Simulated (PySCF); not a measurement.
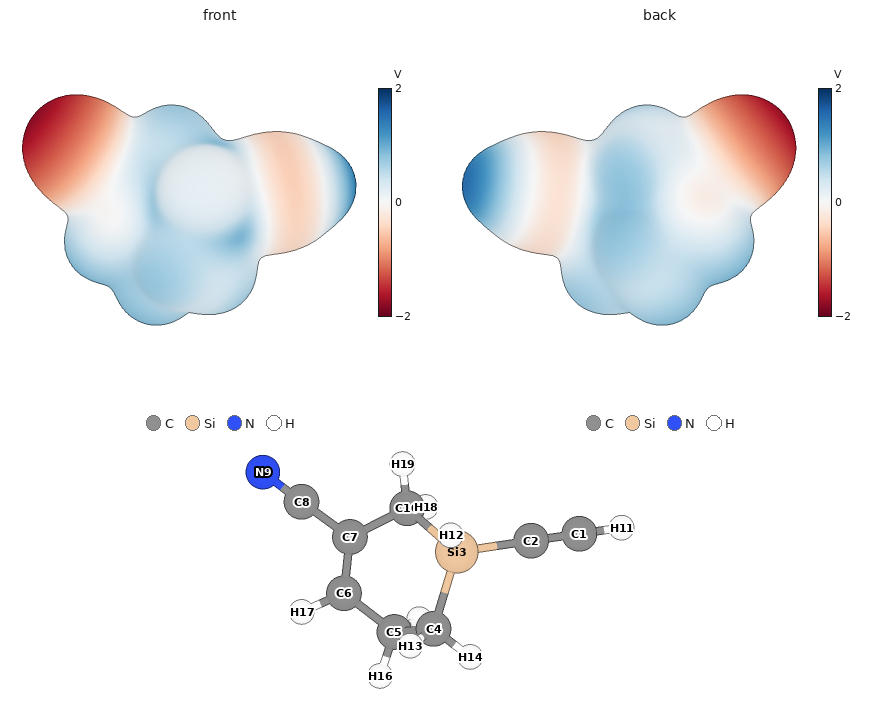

The picture shows: C₈H₉NSi. The molecular electrostatic potential painted on the density surface at 0.001 e/bohr³, seen from the front and from behind; the colour scale runs from red (negative) to blue (positive). The bare structure is drawn below in the same view.

Geometry: GFN2-xTB.

Level of theory: PBE0/pcSseg-1, SCF density, gas phase, non-relativistic in PySCF.

Input

```
{"job": {"kind": "nmr", "xc": "PBE0", "basis": "pcSseg-1"}, "charge": 0, "multiplicity": 1}
C      3.486313     1.598123     0.218060
C      2.404028     1.171181     0.521795
Si     0.739377     0.504833     0.983254
C      0.654760    -1.366330     0.618514
C     -0.127483    -1.628083    -0.679968
C     -1.491740    -1.025452    -0.615786
C     -1.678355     0.281738    -0.393185
C     -2.980613     0.813783    -0.293519
N     -4.028760     1.273549    -0.205412
C     -0.542377     1.244423    -0.230801
H      4.433294     1.972894    -0.047361
H      0.411177     0.820176     2.377758
H      0.157685    -1.891099     1.435595
H      1.649866    -1.801203     0.527177
H      0.426178    -1.186381    -1.515353
H     -0.201565    -2.702001    -0.861526
H     -2.344779    -1.678640    -0.735285
H     -0.064012     1.391036    -1.203011
H     -0.912799     2.216705     0.091594
```

Launched as:

```sh
OMP_NUM_THREADS=1 python probes_run.py task.json out
```

Question: Describe the electrostatic potential map.

Answer: The most negative region (about −1.7 V, or −39 kcal/mol for a unit charge) lies over N9, the most positive (about +1.5 V, or +35 kcal/mol for a unit charge) over H11. N9 is a likely acceptor of a hydrogen bond.

Question: What dipole moment does the calculation give?

Answer: Its dipole moment is 4.92 D.

The PBE0/pcSseg-1 NMR shielding run behind this (19 atoms in its input) took 1.7 min of wall time on one thread of Arm Neoverse N1, with a peak memory of 1 GiB. The host was shared with other jobs, which can slow a run.
